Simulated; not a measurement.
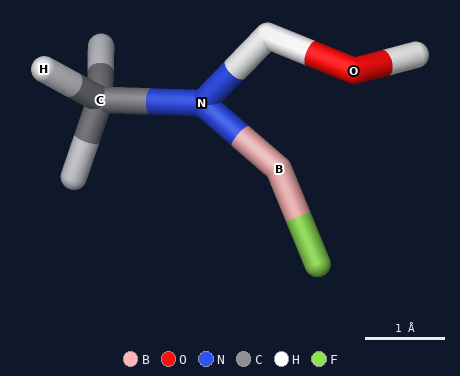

Starting structure of CH5BFNO. A stick model, seen at a tilt.

The reaction that was planned forms O2–H5 and breaks B1–O2, N3–H5 (atoms numbered from 1 in input order).

All numbers below come from an electronic-structure code, RKS PBE0-D4/def2-SVP.

Input file:
```yaml
crystal:
  periodic: [false, false, false]
  atoms:
    - {symbol: B, position_ang: [-0.279900, -1.110500, -0.187000]}
    - {symbol: O, position_ang: [1.312900, -1.454400, -0.816600]}
    - {symbol: N, position_ang: [0.025500, 0.152700, 0.099700]}
    - {symbol: C, position_ang: [-0.507800, 1.337400, 0.705900]}
    - {symbol: H, position_ang: [1.205400, -0.245600, -0.401800]}
    - {symbol: F, position_ang: [-1.161400, -2.078100, -0.221000]}
    - {symbol: H, position_ang: [1.314700, -1.573600, -1.768500]}
    - {symbol: H, position_ang: [0.104200, 1.611400, 1.569500]}
    - {symbol: H, position_ang: [-1.541500, 1.202000, 1.033900]}
    - {symbol: H, position_ang: [-0.472100, 2.158800, -0.014100]}
basis:
  gaussian: {orbitals: def2-SVP}
hamiltonian: {xc: pbe0, dispersion: d4}
relax: {f_tol: 0.08, max_steps: 120, escape_saddle: false, constraints: [{distance: [1, 4]}, {distance: [0, 1]}, {distance: [2, 4]}]}
```

### Predict the outcome.

The largest moves after the best rigid fit, 0.062 Å, are those of H7 and H10. Largest moves by element: H 0.062 Å, F 0.046 Å, O 0.044 Å, B 0.041 Å, N 0.039 Å, C 0.004 Å. Near-neighbour distances that change, for instance: C4–H10 1.093 → 1.104 Å, N3–C4 1.434 → 1.423 Å, O2–H7 0.959 → 0.967 Å, B1–N3 1.331 → 1.337 Å. Among the angles between lasting bonds that change: C4–N3–H5 136.9° → 141.4°, O2–H5–N3 118.3° → 121.9°, B1–N3–H5 80.8° → 77.5°. The optimiser took 4 steps.

The structure at the end:

```xyz
10

B    -0.2485   -1.0893   -0.2035
O     1.3366   -1.4916   -0.8177
N     0.0530    0.1792    0.0931
C    -0.5066    1.3345    0.7079
H     1.1972   -0.2724   -0.4447
F    -1.1609   -2.0333   -0.2127
H     1.3120   -1.6348   -1.7738
H     0.0709    1.6350    1.6003
H    -1.5498    1.1739    1.0303
H    -0.5039    2.1989    0.0207
```

The end point in the same view:

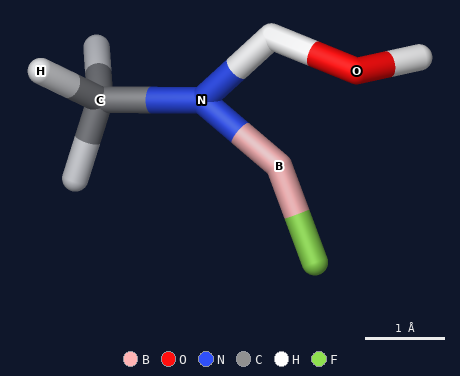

The PBE0-D4/def2-SVP run behind this (10 atoms in its input) took 6.5 s on 4 threads (processor not recorded). The program was a development build.
